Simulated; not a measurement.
## C2H2FGe: single-point calculation

- system: C2H2FGe, multiplicity 2
- method: r2SCAN/cc-pVDZ, UKS

The geometry comes from this level: PBE0-D4/def2-TZVP.

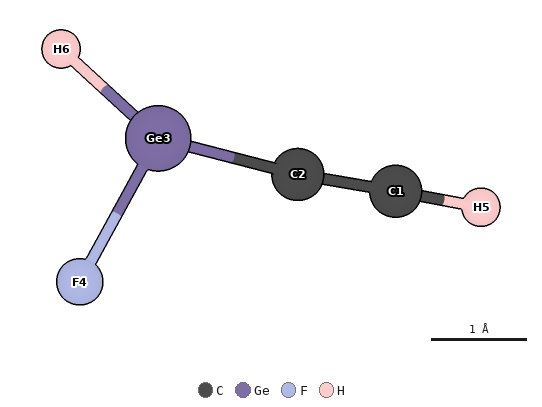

The input geometry (ball-and-stick view, seen at a tilt; atoms are numbered from 1 in the order of the input). Sticks mark near contacts.

Input:
```yaml
crystal:
  periodic: [false, false, false]
  atoms:
    - {symbol: C, position_ang: [-0.259200, 0.074500, -1.769000]}
    - {symbol: C, position_ang: [0.006200, 0.034600, -0.591400]}
    - {symbol: Ge, position_ang: [0.661100, -0.021100, 1.180400]}
    - {symbol: F, position_ang: [-0.021800, -1.442400, 1.919600]}
    - {symbol: H, position_ang: [-0.516900, 0.107000, -2.803300]}
    - {symbol: H, position_ang: [0.172500, 1.183400, 2.017600]}
basis:
  gaussian: {orbitals: cc-pVDZ}
magnetization: {spin_polarized: true, initial_magnetization: 1}
hamiltonian: {xc: r2scan}
accuracy: high
output: {orbitals: {seedname: orbitals}}
```

Run on 1 thread of Arm Neoverse V2, 24 GiB of memory available, shared host.

Launched with:
```bash
dft run in.yaml --threads 1 --pin off --max-ram 2610MiB --events-out events.jsonl --progress --plain --runs-dir runs
```

The program's output:
```
Functional definition: r2SCAN
  name "r2SCAN"
  parameter k0 = 0.174
  parameter k1 = 0.065
  parameter a1 = 4.9479
  exchange = r2scan_x(k0 = k0, k1 = k1, a1 = a1)
  correlation = r2scan_c
1656 factors; integrals over basis functions are off by at most 4.4e-9 eV
mean field evaluation 1: about -61329.1617 eV, gradient 3.6e1 eV
mean field evaluation 2: about -61302.2774 eV, gradient 7.3e1 eV
mean field evaluation 4: about -61335.0611 eV, gradient 1.3e1 eV
mean field evaluation 8: about -61335.9628 eV, gradient 2.8e-1 eV
mean field evaluation 16: about -61335.9677 eV, gradient 1.8e-3 eV
mean field -61335.96773298 eV, -2254.0552391750 hartree, gradient 4.2e-8 eV, S^2 0.754836; 0 other end points of the search recorded, 0 dependent functions left out
reference -61335.96773507 eV, -2254.0552392518 hartree; 28, 27 occupied and 51, 52 virtual orbitals, 1656 factors
Total energy: -61335.96773507 eV, -2254.0552392518 hartree
```

Results in brief:

- outcome: converged
- total energy: −2254.055239 hartree
- basis functions: 79
- ⟨S²⟩: 0.755
- SCF solution under orbital rotations: stable
- HOMO (either spin): −5.86 eV
- LUMO (either spin): −3.85 eV
- wall time: 22 s
- peak memory: 0.35 GiB
